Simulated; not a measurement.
## AlN/LiF: band offsets and transmission through a thin layer

Is the second crystal in AlN/LiF a barrier for electrons, for holes, or both? The lead is AlN rock salt(001) and the layer set into it LiF rock salt(001), on a common net of side 2.878 Å (+0.0 % and +0.0 % against typed lattice constants near PBE's). Layer spacings come from each crystal relaxed along the normal on that net, and the joins take the mean spacing. The first steps treat the bulk crystals alone. r2SCAN has lattice constants of its own, so the true strain differs.

Program: an electronic-structure code. Level of theory: r2SCAN DFT, plane waves, PAW files, in the first sound run; inputs show where later runs differ. Results are calculated unless marked as measured.

The structure was built from a prototype and need not be the compound's stable phase.

### Step 1. Starting point

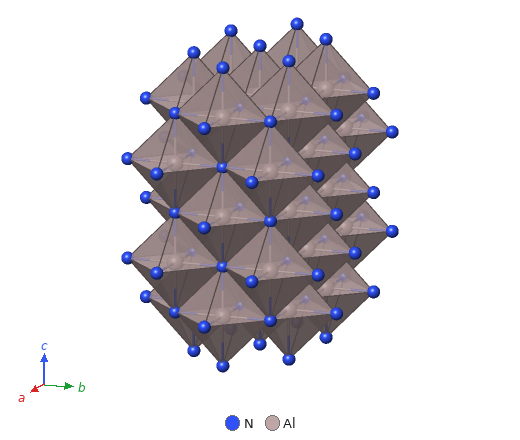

Start, viewed slightly off an axis; nitrogen blue, aluminium light grey. 2×1×2 cells are drawn. This picture shows the conventional cell, with its axes. Some periodic images of atoms are drawn too.

### Step 2. Relaxing along the normal, crystal AlN rock salt(001)

The crystal is held to the common net and relaxed along the normal.

The input, input.yaml:

```yaml
crystal:
  lattice:
    - [2.878, 0.0, 0.0]
    - [0.0, 2.878, 0.0]
    - [0.0, 0.0, 4.0699253572]
  atoms:
    - { symbol: "N", position: [0.0, 0.0, 0.0] }
    - { symbol: Al, position: [0.5, 0.5, 0.0] }
    - { symbol: "N", position: [0.5, 0.5, 0.5] }
    - { symbol: Al, position: [0.0, 0.0, 0.5] }
kpoints:
  mp_grid: { grid: [8, 8, 6] }
scf:
  occupations: { method: fixed }
  max_iter: 120
hamiltonian:
  xc: r2scan
output: {}
relax:
  f_tol: 0.01
  max_steps: 40
  cell: { fix: [a, b, angles] }
```

Launch:

```console
$ dft run input.yaml --threads 4 --pin off --max-ram 10240MiB --backend cpu --events-out ev --progress --plain --runs-dir out
```

Numbers of over 12 decimals in the logs are rounded to 6 here.

Output:

```text
Engine: dft, aarch64-unknown-linux-gnu
Pseudopotentials: kind: paw
Pseudopotential: N, paw, valence charge 5, recommended cutoff 500 eV (meta_gga), N.paw
Pseudopotential: Al, paw, valence charge 3, recommended cutoff 500 eV (meta_gga), Al.paw
Functional definition: r2SCAN
  parameter k0 = 0.174
  parameter k1 = 0.065
  parameter a1 = 4.9479
  exchange = r2scan_x(k0 = k0, k1 = k1, a1 = a1)
  correlation = r2scan_c
Crystal: 4 atoms, lattice volume = 33.711 Å³
Basis set: ecut = 500 eV, 855 PW (Γ), exchange–correlation on 96×96×120 points (64 copies of the dense FFT grid, shifted against one another)
Bands: 12, of which v1, the nominal top of the filled ones, is band 8 counted from 1 (7 counted from 0)
Symmetry: 32 space group operations
Space group: I4/mmm (ITA 139), of the structure as read, at distance tolerance 3.2e-5 Å
k-points: 60 of 384
Non-local potential: N, projectors of the file, l = 0: 2, l = 1: 2, l = 2: 1
Non-local potential: Al, projectors of the file, l = 0: 2, l = 1: 2, l = 2: 1
PAW form: soft (Blöchl's): semilocal exchange-correlation on the pseudo side does not see the compensation charge
PAW frozen core: N, regenerated for the run's functional (the file was generated under x = pbe(κ = 0.804, μ = 0.219515), c = pbe(β = 0.066725))
PAW frozen core: Al, regenerated for the run's functional (the file was generated under x = pbe(κ = 0.804, μ = 0.219515), c = pbe(β = 0.066725))
PAW one-centre angular grid: N, 302 points (default); XC on 160 Gauss nodes
PAW one-centre angular grid: Al, 302 points (default); XC on 160 Gauss nodes
Initial density: superposition of atomic densities (neutral atoms: chi_scale 0, normalization atom), corrected by the library's trained network
Initial wavefunctions: pseudopotential atomic-orbital guess
Functional: x = r2scan, c = r2scan; τ floored in thin density (d = 2e-4 eV/Å³)
SCF iter   1: F=—  HF=-1856.021650 eV  |F-HF|=—  |Δ(HF+E_count)|=         —  Δρ=7.61e-3  dr2=2.03e-2  dr2_τ=3.14e-1  ethr=1.77e-3  ⟨swp⟩=5.3  Hψ=4026  notcnv=0  defer=97
preconditioner: auto → none  [insulator: Δε(μ)=5.256 eV  Ē_g=15.583 eV  n_scr=6 (ndim 8)  ℏωp=25.6 eV  f_vac=0.000  ε∞_Penn≈3.7]
SCF iter   2: F=—  HF=-1856.280003 eV  |F-HF|=—  |Δ(HF+E_count)|=   2.58e-1  Δρ=5.43e-3  dr2=6.06e-3  dr2_τ=2.14e-4  ethr=1.27e-4  ⟨swp⟩=3.0  Hψ=1918  notcnv=0  defer=115
SCF iter   3: F=—  HF=-1856.281090 eV  |F-HF|=—  |Δ(HF+E_count)|=   1.09e-3  Δρ=9.13e-4  dr2=2.92e-4  dr2_τ=1.70e-5  ethr=3.79e-5  ⟨swp⟩=2.5  Hψ=1302  notcnv=0  defer=120
SCF iter   4: F=—  HF=-1856.281114 eV  |F-HF|=—  |Δ(HF+E_count)|=   2.33e-5  Δρ=3.53e-4  dr2=4.70e-5  dr2_τ=4.58e-6  ethr=1.83e-6  ⟨swp⟩=2.0  Hψ=1321  notcnv=0  defer=120
SCF iter   5: F=—  HF=-1856.281113 eV  |F-HF|=—  |Δ(HF+E_count)|=   1.01e-6  Δρ=9.14e-5  dr2=3.09e-6  dr2_τ=5.01e-8  ethr=2.93e-7  ⟨swp⟩=2.7  Hψ=1161  notcnv=0  defer=44
SCF iter   6: F=—  HF=-1856.281113 eV  |F-HF|=—  |Δ(HF+E_count)|=   7.20e-9  Δρ=1.79e-5  dr2=1.20e-7  dr2_τ=1.46e-9  ethr=1.93e-8  ⟨swp⟩=2.6  Hψ=1145  notcnv=0  defer=50
SCF iter   7: F=-1856.281113 eV  HF=-1856.281113 eV  |F-HF|=3.09e-11  |Δ(HF+E_count)|=  8.53e-10  Δρ=1.20e-6  dr2=4.98e-10  dr2_τ=1.59e-11  ethr=6.25e-10  ⟨swp⟩=4.0  Hψ=2266  notcnv=0
SCF 1 converged in 7 iterations: F = -1856.281113 eV  dr2 = 4.98e-10
  greatest PAW one-centre occupation: 0.790 electrons in one spin orbital (limit 2), on the N atom at site 2 (counted from 0), in its partial waves of l = 0
relax step   1: F+E_penalty+E_count = -1856.28111279 eV  Δ(F+E_penalty+E_count) = +0.000e0 eV  max|allowed force component| = 6.779e-30 eV/Å  Δτ_max = 0.0000 Å  P = -6.299 GPa  Ω = 33.711 Å³  fix = [a, b, alpha, beta, gamma]  reactions: a -6.300, b -6.300 GPa  (7 SCF iters, dr2 threshold 1.00e-7 eV, accepted)
Crystal: 4 atoms, lattice volume = 33.571 Å³
Initial density: handed on by an earlier stage of this run
Initial wavefunctions: those handed on with the density
iter 1 solved again at ethr=1.96e-6 eV; its pass at ethr=3.10e-3 eV (dr2=3.13e-4 eV) is discarded
SCF iter   1: F=—  HF=-1856.285808 eV  |F-HF|=—  |Δ(HF+E_count)|=         —  Δρ=1.04e-3  dr2=3.26e-4  dr2_τ=2.33e-4  ethr=1.96e-6  ⟨swp⟩=2.2  Hψ=4233  notcnv=0  defer=115
preconditioner: auto → none  [insulator: Δε(μ)=5.295 eV  Ē_g=15.638 eV  n_scr=6 (ndim 8)  ℏωp=25.6 eV  f_vac=0.000  ε∞_Penn≈3.7]
SCF iter   2: F=—  HF=-1856.285858 eV  |F-HF|=—  |Δ(HF+E_count)|=   5.01e-5  Δρ=3.79e-4  dr2=2.88e-5  dr2_τ=7.00e-6  ethr=1.96e-6  ⟨swp⟩=2.0  Hψ=1281  notcnv=0  defer=120
SCF iter   3: F=—  HF=-1856.285856 eV  |F-HF|=—  |Δ(HF+E_count)|=   2.39e-6  Δρ=1.30e-4  dr2=4.43e-6  dr2_τ=4.27e-7  ethr=1.80e-7  ⟨swp⟩=2.0  Hψ=1168  notcnv=0  defer=120
SCF iter   4: F=-1856.285856 eV  HF=-1856.285856 eV  |F-HF|=3.31e-8  |Δ(HF+E_count)|=   1.05e-7  Δρ=2.23e-5  dr2=9.11e-8  dr2_τ=7.64e-9  ethr=2.50e-9  ⟨swp⟩=2.4  Hψ=2732  notcnv=0
SCF 2 converged in 4 iterations: F = -1856.285856 eV  dr2 = 9.11e-8
  greatest PAW one-centre occupation: 0.791 electrons in one spin orbital (limit 2), on the N atom at site 2 (counted from 0), in its partial waves of l = 0
relax step   2: F+E_penalty+E_count = -1856.28585584 eV  Δ(F+E_penalty+E_count) = -4.743e-3 eV  max|allowed force component| = 1.609e-30 eV/Å  Δτ_max = 0.0000 Å  P = -5.240 GPa  Ω = 33.571 Å³  energy of the carried Pulay correction = +2.285e-5 eV  fix = [a, b, alpha, beta, gamma]  reactions: a -5.592, b -5.592 GPa  (4 SCF iters, dr2 threshold 4.00e-7 eV, accepted)
Crystal: 4 atoms, lattice volume = 33.212 Å³
Basis set: ecut = 500 eV, 847 PW (Γ), exchange–correlation on 96×96×120 points (64 copies of the dense FFT grid, shifted against one another)
iter 1 solved again at ethr=1.39e-5 eV; its pass at ethr=3.10e-3 eV (dr2=2.23e-3 eV) is discarded
SCF iter   1: F=—  HF=-1856.290384 eV  |F-HF|=—  |Δ(HF+E_count)|=         —  Δρ=2.79e-3  dr2=2.30e-3  dr2_τ=1.60e-3  ethr=1.39e-5  ⟨swp⟩=1.6  Hψ=4310  notcnv=0  defer=52
automatic band count: iteration 1 solves 11 bands in place of 12: the levels show a gap, and the empty bands left out lie too high to hold charge; the band table lists the bands solved (type scf.n_extra_bands for more)
preconditioner: auto → none  [insulator: Δε(μ)=5.328 eV  Ē_g=15.247 eV  n_scr=6 (ndim 8)  ℏωp=25.8 eV  f_vac=0.000  ε∞_Penn≈3.9]
SCF iter   2: F=—  HF=-1856.290669 eV  |F-HF|=—  |Δ(HF+E_count)|=   2.85e-4  Δρ=1.00e-3  dr2=1.98e-4  dr2_τ=4.96e-5  ethr=1.39e-5  ⟨swp⟩=2.2  Hψ=1254  notcnv=0  defer=60
SCF iter   3: F=—  HF=-1856.290653 eV  |F-HF|=—  |Δ(HF+E_count)|=   1.63e-5  Δρ=3.45e-4  dr2=3.04e-5  dr2_τ=2.98e-6  ethr=1.24e-6  ⟨swp⟩=2.1  Hψ=1134  notcnv=0  defer=20
SCF iter   4: F=—  HF=-1856.290652 eV  |F-HF|=—  |Δ(HF+E_count)|=   1.06e-6  Δρ=5.75e-5  dr2=5.89e-7  dr2_τ=5.09e-8  ethr=1.90e-7  ⟨swp⟩=2.5  Hψ=1164  notcnv=0  defer=27
SCF iter   5: F=-1856.290652 eV  HF=-1856.290652 eV  |F-HF|=2.50e-8  |Δ(HF+E_count)|=   3.10e-9  Δρ=1.24e-5  dr2=5.24e-8  dr2_τ=3.28e-9  ethr=2.50e-9  ⟨swp⟩=4.0  Hψ=2297  notcnv=0
SCF 3 converged in 5 iterations: F = -1856.290652 eV  dr2 = 5.24e-8
relax step   3: F+E_penalty+E_count = -1856.29065198 eV  Δ(F+E_penalty+E_count) = -4.796e-3 eV  max|allowed force component| = 6.878e-30 eV/Å  Δτ_max = 0.0000 Å  P = -2.333 GPa  Ω = 33.212 Å³  energy of the carried Pulay correction = +8.221e-5 eV  fix = [a, b, alpha, beta, gamma]  reactions: a -3.712, b -3.712 GPa  (5 SCF iters, dr2 threshold 4.00e-7 eV, accepted)
[...]
relax step   4: F+E_penalty+E_count = -1856.29068539 eV  Δ(F+E_penalty+E_count) = -3.341e-5 eV  max|allowed force component| = 6.631e-30 eV/Å  Δτ_max = 0.0000 Å  P = -2.575 GPa  Ω = 33.241 Å³  energy of the carried Pulay correction = +7.744e-5 eV  fix = [a, b, alpha, beta, gamma]  reactions: a -3.865, b -3.865 GPa  (3 SCF iters, dr2 threshold 4.00e-7 eV, accepted)
Initial wavefunctions: pseudopotential atomic-orbital guess (no wavefunctions were taken with the density)
iter 1 solved again at ethr=2.20e-8 eV; its pass at ethr=3.10e-3 eV (dr2=3.51e-6 eV) is discarded
SCF iter   1: F=—  HF=-1856.290605 eV  |F-HF|=—  |Δ(HF+E_count)|=         —  Δρ=3.71e-5  dr2=2.08e-7  dr2_τ=5.89e-8  ethr=2.20e-8  ⟨swp⟩=3.0  Hψ=6039  notcnv=0  defer=107
preconditioner: auto → none  [insulator: Δε(μ)=5.303 eV  Ē_g=15.745 eV  n_scr=6 (ndim 8)  ℏωp=25.8 eV  f_vac=0.000  ε∞_Penn≈3.7]
SCF iter   2: F=—  HF=-1856.290606 eV  |F-HF|=—  |Δ(HF+E_count)|=   7.11e-7  Δρ=1.75e-5  dr2=3.51e-8  dr2_τ=4.72e-9  ethr=1.30e-9  ⟨swp⟩=2.4  Hψ=1181  notcnv=0  defer=52
SCF iter   3: F=—  HF=-1856.290606 eV  |F-HF|=—  |Δ(HF+E_count)|=   1.77e-8  Δρ=5.75e-6  dr2=8.93e-9  dr2_τ=2.59e-9  ethr=2.19e-10  ⟨swp⟩=2.0  Hψ=1151  notcnv=0  defer=53
SCF iter   4: F=—  HF=-1856.290606 eV  |F-HF|=—  |Δ(HF+E_count)|=   1.42e-9  Δρ=8.70e-7  dr2=8.11e-11  dr2_τ=1.74e-11  ethr=5.58e-11  ⟨swp⟩=2.0  Hψ=1087  notcnv=0  defer=53
SCF iter   5: F=-1856.290606 eV  HF=-1856.290606 eV  |F-HF|=2.05e-12  |Δ(HF+E_count)|=  1.13e-10  Δρ=1.06e-7  dr2=3.48e-12  dr2_τ=4.24e-13  ethr=1.00e-12  ⟨swp⟩=4.0  Hψ=2391  notcnv=0
SCF 5 converged in 5 iterations: F = -1856.290606 eV  dr2 = 3.48e-12
relax step   5: F+E_penalty+E_count = -1856.29060607 eV  Δ(F+E_penalty+E_count) = +7.932e-5 eV  max|allowed force component| = 7.913e-30 eV/Å  Δτ_max = 0.0000 Å  P = -2.574 GPa  Ω = 33.241 Å³  fix = [a, b, alpha, beta, gamma]  reactions: a -3.863, b -3.863 GPa  stress off target by 4.67e-3 GPa on what of the cell is left free  SCF on the basis re-selected at this cell (its energy is not comparable with the rows above)  (5 SCF iters)
basis re-selected at this cell: Δ(F+E_penalty+E_count) = +7.932e-5 eV, ΔP = +0.001 GPa vs the last step (what re-selecting the basis moved, of the pressure what is left beyond the Pulay correction that the steps carried, after the strain that the cell walked since its last selection, with what the two solves' SCF thresholds leave and, on support functions, any second-order correction that the steps lacked; it is no m [...]
SCF converged after 5 iterations
Free energy (F): -1856.290606 eV
Harris-Foulkes:  -1856.290606 eV  (|F-HF|=2.05e-12)
Internal energy: -1856.290606 eV  (E = F + TS)
E sigma→0 (E₀):  -1856.290606 eV
Fermi energy:    10.991566 eV
--- Per-component energies (eV) ---
  E_band       = 69.243013
  E_kinetic    = 327.686517
  E_local      = -341.196282  (includes V_loc(G=0)·N_el)
  E_nonlocal   = 105.951705
  E_hartree    = 126.155517
  E_xc         = -200.257578
  E_vxc        = -242.082844  (∫ρ·V_xc dr)
  E_paw        = -1204.184095  (= ΣΔE_a)
  E_vpaw       = -46.337245  (= ΣTr[D̂ρ^β])
  E_aug_tail   = 0.000036  (compensation charges beyond the density's cutoff)
  E_vtau       = 12.910131  (kinetic-family band-sum trace: ∫τ·v_τ [+ j·A + Jᵃ·Aᵃ] dr)
  E_ewald      = -670.267080
  E_core_change = -0.179345  (= ΣΔE_core)
  E_smearing   = -0.000000  (= −TS)
  E_closure    = 0.000000  (closes the sum)
  Σ components = -1856.290606   (vs F -1856.290606, Δ=0.00e0)
--- Forces (eV/Å), atoms counted from 1 ---
  atom   1  N      0.00000000     0.00000000     0.00000000
  atom   2  Al    -0.00000000     0.00000000     0.00000000
  atom   3  N     -0.00000000     0.00000000     0.00000000
  atom   4  Al    -0.00000000     0.00000000     0.00000000
  max |Σ_I F_I| component: 6.21e-30 eV/Å
--- Stress (GPa, compression-positive) ---
       -3.863395       0.000000      -0.000000
       -0.000000      -3.863395       0.000000
       -0.000000       0.000000       0.004673
  P = ⅓ Tr σ = -2.5740 GPa (-25.740 kbar)
--- Relaxed structure (4 steps of the walk, 4 accepted, 1 SCFs on fresh bases) ---
  F+E_penalty+E_count = -1856.29060607 eV   max|allowed force component| = 7.913e-30 eV/Å   (the final SCF, on the basis selected at the relaxed cell)
  cell:  # Å, volume = 33.2407 Å³
    - [2.878, 0, 0]
    - [0, 2.878, 0]
    - [0, 0, 4.013185]
  atoms:
    - { symbol: N, position: [0, 0, 0] }
    - { symbol: Al, position: [0.500000, 0.500000, 0] }
    - { symbol: N, position: [0.500000, 0.500000, 0.5] }
    - { symbol: Al, position: [0, 0, 0.5] }
```

The job ended after 4.5 s (4 threads of Arm Neoverse V2, shared host; peak memory 0.4 GiB).

Step by step:

| step | energy less that of the first step (eV) | largest force component (eV/Å) | pressure (GPa) | volume (Å³) |
| --- | --- | --- | --- | --- |
| 1 | 0.0000 | 0.0000 | -6.30 | 33.71 |
| 2 | -0.0047 | 0.0000 | -5.24 | 33.57 |
| 3 | -0.0095 | 0.0000 | -2.33 | 33.21 |
| 4 | -0.0096 | 0.0000 | -2.58 | 33.24 |
| 5* | -0.0095 | 0.0000 | -2.57 | 33.24 |

Relaxation steps marked * repeat the geometry before them on a plane-wave basis chosen anew for their cell, so energy and pressure can jump there.

The run keeps the 32 symmetry operations that it works with, so distortions that break them were not tested.

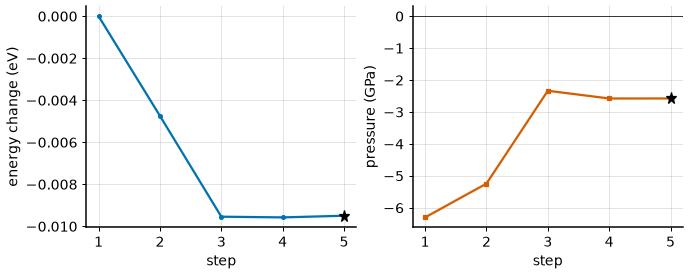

Energy and pressure along the relaxation. Stars mark steps on a basis chosen anew.

```
     cell as run  before  after  change
           a (Å)   2.878  2.878  +0.0 %
           b (Å)   2.878  2.878  +0.0 %
           c (Å)   4.070  4.013  -1.4 %
volume (Å³/atom)    8.43   8.31  -1.4 %
```

The relaxed structure:

```xyz
4
Lattice="2.8780 0.0000 0.0000 0.0000 2.8780 0.0000 0.0000 0.0000 4.0132" Properties=species:S:1:pos:R:3 pbc="T T T"
N     0.0000    0.0000    0.0000
Al    1.4390    1.4390    0.0000
N     1.4390    1.4390    2.0066
Al    0.0000    0.0000    2.0066
```

Numbers from this step:

| Item | Value |
| --- | --- |
| free energy | -1856.2906 eV |
| Fermi energy | 10.99 eV |
| pressure | -2.574 GPa |

The cell shrank by 1.4 % in volume.

### Step 3. The bulk crystal and its band edges, crystal AlN rock salt(001)

The band edges of this cell are searched, off the mesh as well.

Edit input.yaml of step 2 so:

```diff
@@ -4,3 +4,3 @@
     - [0.0, 2.878, 0.0]
-    - [0.0, 0.0, 4.0699253572]
+    - [0.0, 0.0, 4.0131845362]
   atoms:
@@ -12,2 +12,3 @@
   mp_grid: { grid: [8, 8, 6] }
+  band_path: { path: [VBM, CBM], npoints: 24 }
 scf:
@@ -17,6 +18,7 @@
   xc: r2scan
-output: {}
-relax:
-  f_tol: 0.01
-  max_steps: 40
-  cell: { fix: [a, b, angles] }
+output:
+  eigenvalues: true
+checkpoint:
+  write: AlN.run
+  compress: false
+  write_wavefunctions: false
```

Output:

```text
[...]
Crystal: 4 atoms, lattice volume = 33.241 Å³
Basis set: ecut = 500 eV, 855 PW (Γ), exchange–correlation on 96×96×120 points (64 copies of the dense FFT grid, shifted against one another)
Bands: 12, of which v1, the nominal top of the filled ones, is band 8 counted from 1 (7 counted from 0)
Symmetry: 32 space group operations
[...]
k-points: 60 of 384
[...]
SCF iter   1: F=—  HF=-1856.026246 eV  |F-HF|=—  |Δ(HF+E_count)|=         —  Δρ=7.51e-3  dr2=1.91e-2  dr2_τ=3.27e-1  ethr=1.77e-3  ⟨swp⟩=5.4  Hψ=4061  notcnv=0  defer=97
[...]
SCF iter   7: F=-1856.290606 eV  HF=-1856.290606 eV  |F-HF|=1.21e-10  |Δ(HF+E_count)|=  5.24e-10  Δρ=1.34e-6  dr2=5.55e-10  dr2_τ=9.93e-12  ethr=6.25e-10  ⟨swp⟩=4.7  Hψ=3197  notcnv=0
SCF 1 converged in 7 iterations: F = -1856.290606 eV  dr2 = 5.55e-10
[...]
NSCF: frozen V_eff on 40 k-points
[...]
SCF converged after 7 iterations
Free energy (F): -1856.290606 eV
[...]
Internal energy: -1856.290606 eV  (E = F + TS)
E sigma→0 (E₀):  -1856.290606 eV
Fermi energy:    10.991552 eV
[...]
--- Band table (eV; the first three rows and the last of 60) ---
  k-point 0: bands = [... 4 lower, 8.0086, 10.8845, 10.9916, 10.9916, 16.2948, 16.8890, 17.3354, 23.7938]
  k-point 1: bands = [... 4 lower, 8.1581, 10.2047, 10.7118, 10.7118, 16.7547, 17.1449, 17.9881, 22.8042]
  k-point 2: bands = [... 4 lower, 8.5914, 8.7105, 10.0345, 10.0345, 17.9084, 18.0240, 19.2569, 20.8598]
  k-point 59: bands = [... 4 lower, 5.1988, 5.1988, 6.9338, 6.9338, 20.0048, 20.0048, 22.6907, 22.6907]
```

Wall time 2.9 s (4 threads); peak memory 0.35 GiB; 8.5 s of CPU time.

The column dr2 measures how far the density is from self-consistency, as an energy; F and HF (Harris–Foulkes) agree once it is small.

This step gave:

- gap on the k-mesh: 5.303 eV
- gap on path: 5.303 eV, by band count; negative where bands overlap
- edge places on path: 0, 0 1/A along the path

Levels at VBM (eV): -7.49, -2.98, -2.98, -0.11, 0.00, 0.00, 5.30, 5.90, 6.34.

The searched edges give 5.30 eV, as on the mesh.

(Continued in part 2 of 5.)

[Logs are printed without paths, hosts, clocks, repeated set-up lines and the standing remarks that a program may print on its own settings, such as how far it seeks lower states.]

[Hosts, paths, dates, database ids (printed as entryN), source tags and the programs' standing remarks are cut or masked in the printed files.]
